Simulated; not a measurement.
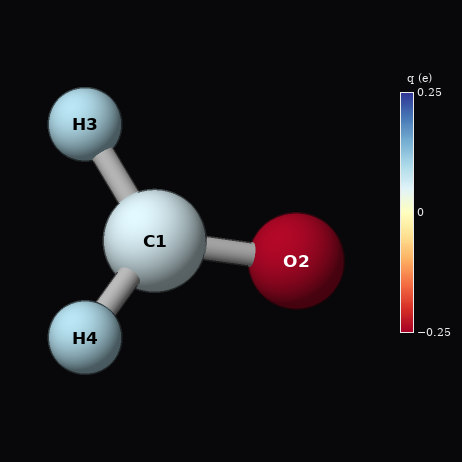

Atoms are coloured by their Mulliken charges. Computed geometry: PBE0-D4/def2-TZVP optimisation. No frequency run is at hand to confirm it as a minimum. Level of theory: RKS PBE0-D4/def2-TZVP.

Give the Mulliken charges atom by atom.

| atom | value (e) |
| --- | --- |
| C1 | 0.06 |
| O2 | −0.24 |
| H3 | 0.09 |
| H4 | 0.09 |

Mulliken values depend strongly on the basis set and can even reverse the polarity of a bond.

Cost: the PBE0-D4/def2-TZVP relaxation behind this (4 atoms in its input) needed 1.6 s (wall time) on 2 threads of Intel Xeon 6975P-C. The host was shared, and the program was a development build.
